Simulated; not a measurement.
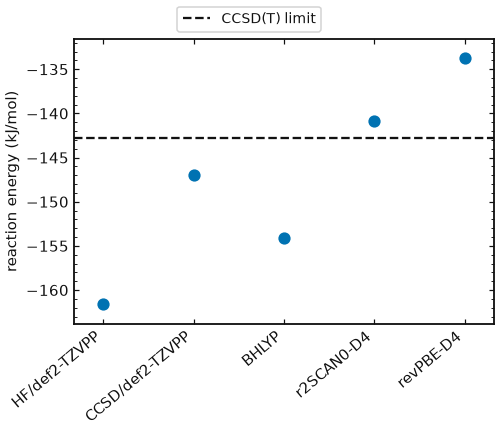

Electronic reaction energy of C₂H₆BCl (BC(C)Cl) + C₃H₉N (CC(C)N) → C₃H₁₀BN (BNC(C)C) + C₂H₅Cl (CCCl) (SMILES in brackets) at several levels (functionals in def2-TZVPP unless a basis is named), isolated molecules at PBE0-D4 triple-zeta geometries, minima by their frequencies, no zero-point or thermal terms. The line is frozen-core CCSD(T) at the basis limit (MP2 extrapolated from triple and quadruple zeta, plus CCSD(T) less MP2 in a smaller set). No dispersion term is added to BHLYP. The distance of CCSD/def2-TZVPP to the limit includes basis error.

> Which level comes closest to the line (CCSD(T) limit), and which misses most?

Closest r2SCAN0-D4 (−140.8 kJ/mol), against −142.8 kJ/mol; farthest HF/def2-TZVPP (−161.6 kJ/mol).

> What range do the values span, the line included?

From −161.6 kJ/mol (HF/def2-TZVPP) to −133.8 kJ/mol (revPBE-D4).

Note: one conformer of each flexible molecule.
